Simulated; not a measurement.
# C on the Si site in SiC: how the atoms around it move

C on the Si site in SiC, a crystal with space group F4̄3m: charge state −1, in a supercell of 54 atoms whose total spin moment was set to 1 μB. The atoms were relaxed with PBE.

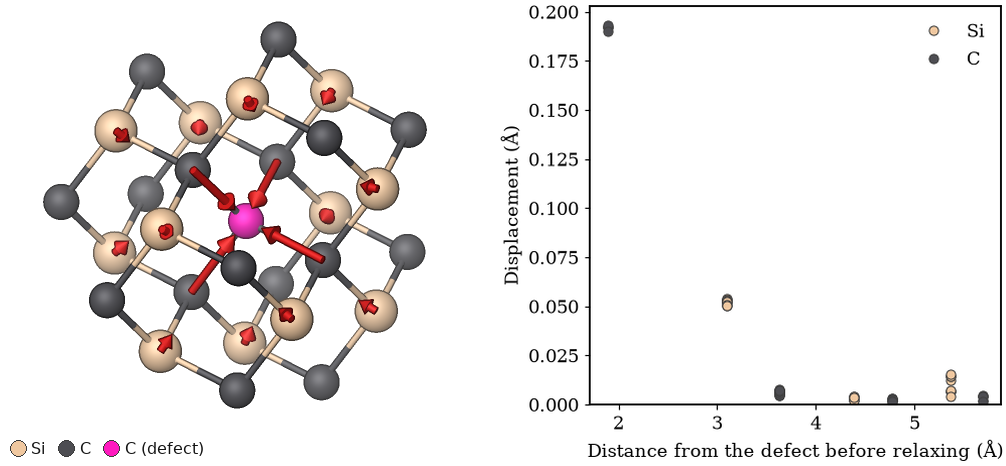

Left: the surroundings of the defect before relaxing, with arrows 8 times as long as the displacements. Right: how far each other atom moves.

The nearest neighbours of the C atom are four C. Their distance from it shrinks from 1.90 to 1.70 Å on average. The largest displacement of another atom is 0.19 Å; beyond 4.6 Å, half the shortest distance between a defect and its periodic image, no atom moves by more than 0.02 Å.

Measured cost: 21 s on 4 threads of Arm Neoverse V2, shared host (relaxation of atoms, PBE, spin-polarised, Si13C14, 54 atoms, charge -1, k-mesh 1×1×1, cutoff 420 eV).
